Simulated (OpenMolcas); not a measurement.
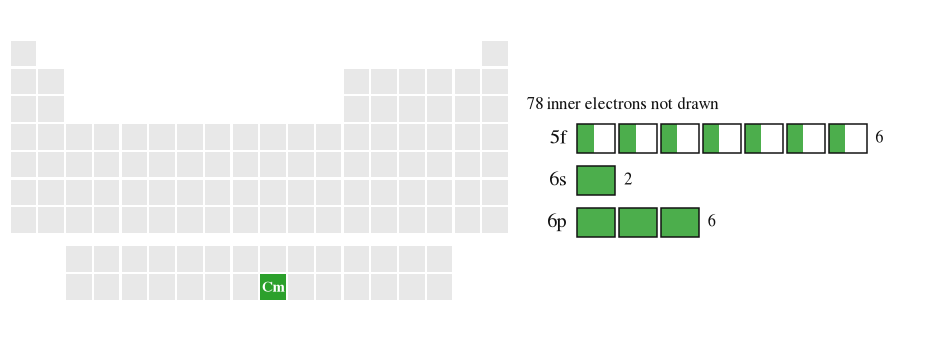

**Figure 1.** Left, the place of curium in the periodic table; right, the outer shells of the leading configuration of the lowest level: a box for each of the 2l + 1 orbitals, shaded by the share of the shell that is filled, with the electron count at the right.

# Multiconfigurational calculation: Cm⁴⁺ complex (part 1 of 2)

Cm⁴⁺ with 6 ligands (Br; octahedron, 2.76 Å), neutralised by 6 outer point charges of +0.33 e, whose field is part of the energies. Computed at this level: state-averaged CASSCF, active space 6 electrons in the shell 5f, basis ANO-RCC-VDZP on the metal and ANO-RCC-VDZP on the ligands, DKH2 scalar Hamiltonian, spin-orbit coupling by RASSI with atomic mean-field integrals (OpenMolcas).

### Input
```
&GATEWAY
Coord
7

Cm 0.0 0.0 0.0
Br 2.760000 0.000000 0.000000
Br 0.000000 2.760000 0.000000
Br -2.760000 0.000000 0.000000
Br 0.000000 -2.760000 0.000000
Br 0.000000 0.000000 2.760000
Br 0.000000 0.000000 -2.760000
Basis=Cm.ANO-RCC-VDZP,Br.ANO-RCC-VDZP
Group=XYZ
NoMove
AngMom=0.0 0.0 0.0
AMFI
RICD
XField
3 Angstrom 0
5.560000 0.000000 0.000000 0.333333
0.000000 5.560000 0.000000 0.333333
0.000000 0.000000 5.560000 0.333333
&SEWARD
&RASSCF
FileOrb=start.orb
Symmetry=1
Spin=7
nActEl=6 0 0
Inactive=75 76
Ras2=0 7
CIRoot=7 7 1
SDav=7
CIMx=300
Iter=150 100
PrWF=0.3
OrbListing=Nothing
MaxOrb=0
LevShft=1.0
>>> COPY $Project.JobIph JOB001
&RASSCF
FileOrb=start.orb
Symmetry=1
Spin=5
nActEl=6 0 0
Inactive=75 76
Ras2=0 7
CIRoot=140 140 1
SDav=140
CIMx=300
Iter=150 100
PrWF=0.3
OrbListing=Nothing
MaxOrb=0
CIOnly
LevShft=1.0
>>> COPY $Project.JobIph JOB002
&RASSCF
FileOrb=start.orb
Symmetry=1
Spin=3
nActEl=6 0 0
Inactive=75 76
Ras2=0 7
CIRoot=162 162 1
SDav=588
CIMx=300
Iter=150 100
PrWF=0.3
OrbListing=Nothing
MaxOrb=0
CIOnly
LevShft=1.0
>>> COPY $Project.JobIph JOB003
&RASSCF
FileOrb=start.orb
Symmetry=1
Spin=1
nActEl=6 0 0
Inactive=75 76
Ras2=0 7
CIRoot=162 162 1
SDav=490
CIMx=300
Iter=150 100
PrWF=0.3
OrbListing=Nothing
MaxOrb=0
CIOnly
LevShft=1.0
>>> COPY $Project.JobIph JOB004
&RASSI
NrOfJobIphs=3 7 88 73
1 2 3 4 5 6 7
1 2 3 4 5 6 7 8 9 10 11 12 13 14 15 16 17 18 19 20 21 22 23 24 25 26 27
28 29 30 31 32 33 34 35 36 37 38 39 40 41 42 43 44 45 46 47 48 49 50 51
52 53 54 55 56 57 58 59 60 61 62 63 64 65 66 67 68 69 70 71 72 73 74 75
76 77 78 79 80 81 82 83 84 85 86 87 88
1 2 3 4 5 6 7 8 9 10 11 12 13 14 15 16 17 18 19 20 21 22 23 24 25 26 27
28 29 30 31 32 33 34 35 36 37 38 39 40 41 42 43 44 45 46 47 48 49 50 51
52 53 54 55 56 57 58 59 60 61 62 63 64 65 66 67 68 69 70 71 72 73
IphNames
JOB001
JOB002
JOB003
EJob
SpinOrbit
DIPRint=1.0
SOCoupling=1000.0
Subsets=2
Property=9
'ANGMOM' 1 'ANGMOM' 2 'ANGMOM' 3 'MLTPL  1' 1 'MLTPL  1' 2 'MLTPL  1' 3
'AMFI' 1 'AMFI' 2 'AMFI' 3
SOProperty=3
'ANGMOM' 1 'ANGMOM' 2 'ANGMOM' 3
```

The file start.orb holds starting orbitals from an earlier step. A driver script formed the levels outside the program, from RASSI's spin-orbit matrix and the active-space energies, averaged over the components of each term or state.

Hardware: 1 thread of Arm Neoverse V2, 24 GiB of memory available, shared host.

Launched with:
```bash
OMP_NUM_THREADS=1 MOLCAS_MEM=2457 MOLCAS_PROJECT=a pymolcas a.inp > a.log  # once for each step of the input, in one work folder
```

### The program's output (extracts)
```
--- SEWARD ---
Basis set label: CM.ANO-RCC...8S7P5D3F1G.

      Electronic valence basis set:
      ------------------
      Associated Effective Charge  96.000000 au
      Associated Actual Charge     96.000000 au
      Nuclear Model: Point charge

      Shell  nPrim  nBasis  Cartesian Spherical Contaminant
         s      26       8        X
         p      23       7        X
         d      17       5                 X
         f      13       3                 X
         g       5       1                 X
                  Relativistic Douglas-Kroll-Hess integrals:
                    - DKH order of Hamiltonian: 2
                    - DKH order of Properties : 0
                  Atomic mean-field integrals
--- RASSCF ---
Wave function specifications:
      -----------------------------

      Number of closed shell electrons         302
      Number of electrons in active shells       6
      Max number of holes in RAS1 space          0
      Max nr of electrons in RAS3 space          0
      Number of inactive orbitals              151
      Number of active orbitals                  7
      Number of secondary orbitals              88
      Spin quantum number                      3.0
      State symmetry                             1
Orbital specifications:
      -----------------------

      Symmetry species                           1   2
                                                ag  au
      Frozen orbitals                            0   0
      Inactive orbitals                         75  76
      Active orbitals                            0   7
      RAS1 orbitals                              0   0
      RAS2 orbitals                              0   7
      RAS3 orbitals                              0   0
      Secondary orbitals                        48  40
      Deleted orbitals                           0   0
      Number of basis functions                123 123
      Number of CSFs                             7
      Number of root(s) required                 7
      Iter CI   SX   CI       RASSCF       Energy    max ROT     max BLB   max BLB  Level Ln srch  Step   QN
          iter iter root      energy       change     param      element    value   shift minimum  type update
 Nr of preliminary CI iterations:   1
      Total energies have been shifted. Add               -46000.00 au
        1   1   15    0  -817.07084533    0.00E+00   6.48E-02   21  90 1  3.22E-01*  1.51   0.00    SX    NO
        2   1   16    0  -817.61034733   -5.40E-01*  6.18E-02   70  87 1  2.20E-01*  1.16   0.00    SX    NO
        3   1   15    0  -817.80338754   -1.93E-01*  4.34E-02   70  87 1  1.45E-01*  1.04   0.00    SX    NO
        4   1   15    0  -817.87283004   -6.94E-02* -2.66E-02   70  87 1  8.62E-02*  0.96   0.00    SX    NO
        5   1   14    0  -817.89758697   -2.48E-02* -2.79E-02   70  87 1  4.97E-02*  0.92   2.24    LS   YES
        6   1   14    0  -817.90872533   -1.11E-02* -8.29E-03   29  91 2 -1.54E-02*  0.88   1.19    QN   YES
        7   1   13    0  -817.91149903   -2.77E-03*  4.88E-03   29  91 2 -9.22E-03*  0.88   1.61    LS   YES
        8   1   13    0  -817.91196393   -4.65E-04*  2.09E-03   29  91 2 -5.63E-03*  0.88   1.04    QN   YES
        9   1   13    0  -817.91237107   -4.07E-04*  1.06E-03   28  90 1 -2.84E-03*  0.88   1.51    LS   YES
       10   1   12    0  -817.91242363   -5.26E-05*  8.63E-04   18  93 1  4.41E-03*  0.88   1.01    QN   YES
       11   1   11    0  -817.91248755   -6.39E-05* -9.63E-04   52  86 1 -1.24E-03*  0.88   1.43    QN   YES
       12   1   10    0  -817.91250712   -1.96E-05*  3.10E-04   70  87 1 -5.86E-04*  0.88   1.19    QN   YES
       13   1   10    0  -817.91251056   -3.45E-06* -1.92E-04   70  87 1 -3.80E-04*  0.88   1.62    LS   YES
       14   1   10    0  -817.91251113   -5.71E-07*  1.14E-04   16  91 1 -2.68E-04*  0.88   0.98    QN   YES
       15   1    9    0  -817.91251183   -6.92E-07* -8.83E-05   70  87 1 -1.57E-04*  0.88   1.77    LS   YES
       16   1    9    0  -817.91251198   -1.54E-07*  4.81E-05   18  93 1  1.88E-04*  0.88   0.97    QN   YES
       17   1    7    0  -817.91251210   -1.19E-07*  3.68E-05   18  93 1  6.43E-05   0.88   1.76    LS   YES
       18   1    7    0  -817.91251213   -3.16E-08*  2.42E-05   17  94 2  3.39E-05   0.88   1.47    QN   YES
       19   1    7    0  -817.91251215   -1.82E-08*  2.19E-05   16  91 1 -1.94E-05   0.88   2.50    QN   YES
       20   1    6    0  -817.91251216   -7.56E-09  -7.47E-06   28  96 1  9.87E-06   0.88   1.16    QN   YES
      Convergence after 20 iterations
       21   1    6    0  -817.91251216   -1.01E-09  -7.47E-06   28  96 1  5.93E-06   0.88   1.16    QN   YES
      Natural orbitals and occupation numbers for root  1
      sym 2:   1.000000   1.000000   1.000000   1.000000   0.000000   1.000000   1.000000
      Natural orbitals and occupation numbers for root  2
      sym 2:   0.000000   1.000000   1.000000   1.000000   1.000000   1.000000   1.000000
      Natural orbitals and occupation numbers for root  3
      sym 2:   1.000000   1.000000   1.000000   0.000000   1.000000   1.000000   1.000000
::    RASSCF root number  1 Total energy: -46817.91713592
::    RASSCF root number  2 Total energy: -46817.91713592
::    RASSCF root number  3 Total energy: -46817.91713592
::    RASSCF root number  4 Total energy: -46817.90957022
::    RASSCF root number  5 Total energy: -46817.90957022
::    RASSCF root number  6 Total energy: -46817.90957022
::    RASSCF root number  7 Total energy: -46817.90746668
--- RASSCF ---
Wave function specifications:
      -----------------------------

      Number of closed shell electrons         302
      Number of electrons in active shells       6
      Max number of holes in RAS1 space          0
      Max nr of electrons in RAS3 space          0
      Number of inactive orbitals              151
      Number of active orbitals                  7
      Number of secondary orbitals              88
      Spin quantum number                      2.0
      State symmetry                             1
Orbital specifications:
      -----------------------

      Symmetry species                           1   2
                                                ag  au
      Frozen orbitals                            0   0
      Inactive orbitals                         75  76
      Active orbitals                            0   7
      RAS1 orbitals                              0   0
      RAS2 orbitals                              0   7
      RAS3 orbitals                              0   0
      Secondary orbitals                        48  40
      Deleted orbitals                           0   0
      Number of basis functions                123 123
      Number of CSFs                           140
      Number of root(s) required               140
      Iter CI   SX   CI       RASSCF       Energy    max ROT     max BLB   max BLB  Level Ln srch  Step   QN
          iter iter root      energy       change     param      element    value   shift minimum  type update
 Nr of preliminary CI iterations:   1
        1   1    0    0-46817.74229791    0.00E+00   0.00E+00   78  85 2 -1.30E-02*  0.00   0.00    SX    NO
      Natural orbitals and occupation numbers for root  1
      sym 2:   0.998810   0.864405   0.704769   0.704672   0.824875   0.998831   0.903637
      Natural orbitals and occupation numbers for root  2
      sym 2:   0.998828   0.864419   0.903643   0.704669   0.704766   0.998806   0.824870
      Natural orbitals and occupation numbers for root  3
      sym 2:   0.704747   0.864340   0.998836   0.704727   0.824900   0.903609   0.998841
::    RASSCF root number  1 Total energy: -46817.82685325
::    RASSCF root number  2 Total energy: -46817.82685325
::    RASSCF root number  3 Total energy: -46817.82685325
::    RASSCF root number  4 Total energy: -46817.82419627
::    RASSCF root number  5 Total energy: -46817.82419627
::    RASSCF root number  6 Total energy: -46817.81909440
::    RASSCF root number  7 Total energy: -46817.81909440
::    RASSCF root number  8 Total energy: -46817.81909440
::    RASSCF root number  9 Total energy: -46817.81855077
::    RASSCF root number 10 Total energy: -46817.81855077
::    RASSCF root number 11 Total energy: -46817.81757208
::    RASSCF root number 12 Total energy: -46817.81757208
::    RASSCF root number 13 Total energy: -46817.81757208
::    RASSCF root number 14 Total energy: -46817.81520144
::    RASSCF root number 15 Total energy: -46817.81520144
::    RASSCF root number 16 Total energy: -46817.81520144
::    RASSCF root number 17 Total energy: -46817.81173248
::    RASSCF root number 18 Total energy: -46817.81170467
::    RASSCF root number 19 Total energy: -46817.81170467
::    RASSCF root number 20 Total energy: -46817.81170467
::    RASSCF root number 21 Total energy: -46817.81156797
::    RASSCF root number 22 Total energy: -46817.81156797
::    RASSCF root number 23 Total energy: -46817.80878224
::    RASSCF root number 24 Total energy: -46817.80878224
::    RASSCF root number 25 Total energy: -46817.80876080
::    RASSCF root number 26 Total energy: -46817.80876080
::    RASSCF root number 27 Total energy: -46817.80876080
::    RASSCF root number 28 Total energy: -46817.80863517
::    RASSCF root number 29 Total energy: -46817.80558664
::    RASSCF root number 30 Total energy: -46817.80558664
--- RASSCF ---
Wave function specifications:
      -----------------------------

      Number of closed shell electrons         302
      Number of electrons in active shells       6
      Max number of holes in RAS1 space          0
      Max nr of electrons in RAS3 space          0
      Number of inactive orbitals              151
      Number of active orbitals                  7
      Number of secondary orbitals              88
      Spin quantum number                      1.0
      State symmetry                             1
Orbital specifications:
      -----------------------

      Symmetry species                           1   2
                                                ag  au
      Frozen orbitals                            0   0
      Inactive orbitals                         75  76
      Active orbitals                            0   7
      RAS1 orbitals                              0   0
      RAS2 orbitals                              0   7
      RAS3 orbitals                              0   0
      Secondary orbitals                        48  40
      Deleted orbitals                           0   0
      Number of basis functions                123 123
      Number of CSFs                           588
      Number of root(s) required               162
      Iter CI   SX   CI       RASSCF       Energy    max ROT     max BLB   max BLB  Level Ln srch  Step   QN
          iter iter root      energy       change     param      element    value   shift minimum  type update
 Nr of preliminary CI iterations:   1
        1   1    0    0-46817.73393135    0.00E+00   0.00E+00   78  85 2 -1.70E-02*  0.00   0.00    SX    NO
      Natural orbitals and occupation numbers for root  1
      sym 2:   1.389554   0.412476   0.456496   0.545075   0.582093   1.266597   1.347709
      Natural orbitals and occupation numbers for root  2
      sym 2:   1.391344   0.454854   0.583937   0.412711   0.544656   1.348374   1.264125
      Natural orbitals and occupation numbers for root  3
      sym 2:   1.263251   0.454156   0.584623   0.412808   0.544578   1.392319   1.348265
::    RASSCF root number  1 Total energy: -46817.75390754
::    RASSCF root number  2 Total energy: -46817.75390754
::    RASSCF root number  3 Total energy: -46817.75390754
::    RASSCF root number  4 Total energy: -46817.75306820
::    RASSCF root number  5 Total energy: -46817.75306820
::    RASSCF root number  6 Total energy: -46817.75265176
::    RASSCF root number  7 Total energy: -46817.75265176
::    RASSCF root number  8 Total energy: -46817.75265176
::    RASSCF root number  9 Total energy: -46817.75255432
::    RASSCF root number 10 Total energy: -46817.75255320
::    RASSCF root number 11 Total energy: -46817.75255320
::    RASSCF root number 12 Total energy: -46817.75255320
::    RASSCF root number 13 Total energy: -46817.75229179
::    RASSCF root number 14 Total energy: -46817.75229179
::    RASSCF root number 15 Total energy: -46817.75229179
::    RASSCF root number 16 Total energy: -46817.75212689
::    RASSCF root number 17 Total energy: -46817.75212689
::    RASSCF root number 18 Total energy: -46817.75212689
::    RASSCF root number 19 Total energy: -46817.75165951
::    RASSCF root number 20 Total energy: -46817.75165951
::    RASSCF root number 21 Total energy: -46817.75165951
::    RASSCF root number 22 Total energy: -46817.75037924
::    RASSCF root number 23 Total energy: -46817.75037924
::    RASSCF root number 24 Total energy: -46817.74994038
::    RASSCF root number 25 Total energy: -46817.74994038
::    RASSCF root number 26 Total energy: -46817.74994038
::    RASSCF root number 27 Total energy: -46817.74896878
::    RASSCF root number 28 Total energy: -46817.74807987
::    RASSCF root number 29 Total energy: -46817.74807987
::    RASSCF root number 30 Total energy: -46817.74807987
--- RASSCF ---
Wave function specifications:
      -----------------------------

      Number of closed shell electrons         302
      Number of electrons in active shells       6
      Max number of holes in RAS1 space          0
      Max nr of electrons in RAS3 space          0
      Number of inactive orbitals              151
      Number of active orbitals                  7
      Number of secondary orbitals              88
      Spin quantum number                      0.0
      State symmetry                             1
Orbital specifications:
      -----------------------

      Symmetry species                           1   2
                                                ag  au
      Frozen orbitals                            0   0
      Inactive orbitals                         75  76
      Active orbitals                            0   7
      RAS1 orbitals                              0   0
      RAS2 orbitals                              0   7
      RAS3 orbitals                              0   0
      Secondary orbitals                        48  40
      Deleted orbitals                           0   0
      Number of basis functions                123 123
      Number of CSFs                           490
      Number of root(s) required               162
      Iter CI   SX   CI       RASSCF       Energy    max ROT     max BLB   max BLB  Level Ln srch  Step   QN
          iter iter root      energy       change     param      element    value   shift minimum  type update
 Nr of preliminary CI iterations:   1
        1   1    0    0-46817.69319799    0.00E+00   0.00E+00   78  85 2 -1.97E-02*  0.00   0.00    SX    NO
      Natural orbitals and occupation numbers for root  1
      sym 2:   1.477118   0.439309   0.376446   0.376446   0.376446   1.477118   1.477118
      Natural orbitals and occupation numbers for root  2
      sym 2:   1.313967   0.643826   0.695813   1.289321   0.044652   0.673257   1.339163
      Natural orbitals and occupation numbers for root  3
      sym 2:   0.043641   0.648814   1.334856   0.691554   0.673549   1.313189   1.294397
::    RASSCF root number  1 Total energy: -46817.72383520
::    RASSCF root number  2 Total energy: -46817.72313883
::    RASSCF root number  3 Total energy: -46817.72313883
::    RASSCF root number  4 Total energy: -46817.72313883
::    RASSCF root number  5 Total energy: -46817.72263171
::    RASSCF root number  6 Total energy: -46817.72263171
::    RASSCF root number  7 Total energy: -46817.72026286
::    RASSCF root number  8 Total energy: -46817.72015328
::    RASSCF root number  9 Total energy: -46817.72015328
::    RASSCF root number 10 Total energy: -46817.72015328
::    RASSCF root number 11 Total energy: -46817.71965563
::    RASSCF root number 12 Total energy: -46817.71965563
::    RASSCF root number 13 Total energy: -46817.71965563
::    RASSCF root number 14 Total energy: -46817.71950660
::    RASSCF root number 15 Total energy: -46817.71733720
::    RASSCF root number 16 Total energy: -46817.71733720
::    RASSCF root number 17 Total energy: -46817.71733720
::    RASSCF root number 18 Total energy: -46817.71695356
::    RASSCF root number 19 Total energy: -46817.71659256
::    RASSCF root number 20 Total energy: -46817.71659256
::    RASSCF root number 21 Total energy: -46817.71659256
::    RASSCF root number 22 Total energy: -46817.71638504
::    RASSCF root number 23 Total energy: -46817.71638504
::    RASSCF root number 24 Total energy: -46817.71638504
::    RASSCF root number 25 Total energy: -46817.71614372
::    RASSCF root number 26 Total energy: -46817.71614372
::    RASSCF root number 27 Total energy: -46817.71576127
::    RASSCF root number 28 Total energy: -46817.71564057
::    RASSCF root number 29 Total energy: -46817.71564057
::    RASSCF root number 30 Total energy: -46817.71564057
```

(Continued in part 2.) Outcome of the run: converged.

Run time: the OpenMolcas run behind this (7 atoms in its input) needed 4.5 min on one thread of Arm Neoverse V2. The machine was shared, so the time is rough.
